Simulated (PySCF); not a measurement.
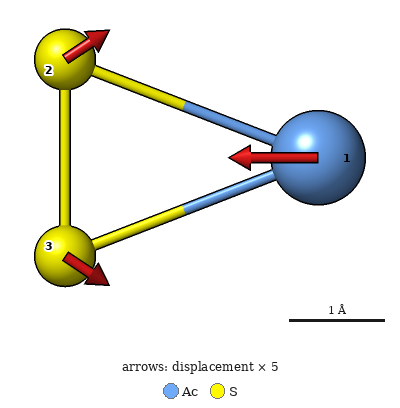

This is a relaxation of AcS$_{2}$ (charge +1). The starting structure is drawn; red arrows show the displacements, 5 times their true length. The two geometries are superimposed by the best rigid fit.

Style: ball-and-stick. Shown face on.

These are results of RKS BP86, Ac Stuttgart RSC 1997 with ECP60, S def2-SVP; non-relativistic Hamiltonian with scalar-relativistic core potentials; density fitting in PySCF 2.14.0, not measurements. Settings: symmetry kept (C2v).

> Which element moves most?

Actinium: up to 0.19 Å, against 0.11 Å for sulfur.

> Describe the change and its energy.

The largest move after the best rigid fit is that of Ac1, 0.19 Å. Largest moves by element: Ac 0.19 Å, S 0.11 Å. Some distances before and after: Ac1–S2 2.859 → 2.620 Å, S2–S3 2.070 → 2.197 Å. Among the angles between lasting bonds that change: S2–Ac1–S3 42.4° → 49.6°, Ac1–S3–S2 68.8° → 65.2°. After 5 geometry steps the energy has fallen by 0.606 eV. The largest force component goes from 3.3 to 0.0057 eV/Å. Cost: 30 s on 2 threads of AMD EPYC 9R45 96-Core Processor (Zen 5), on a shared host, peak memory 0.63 GiB.
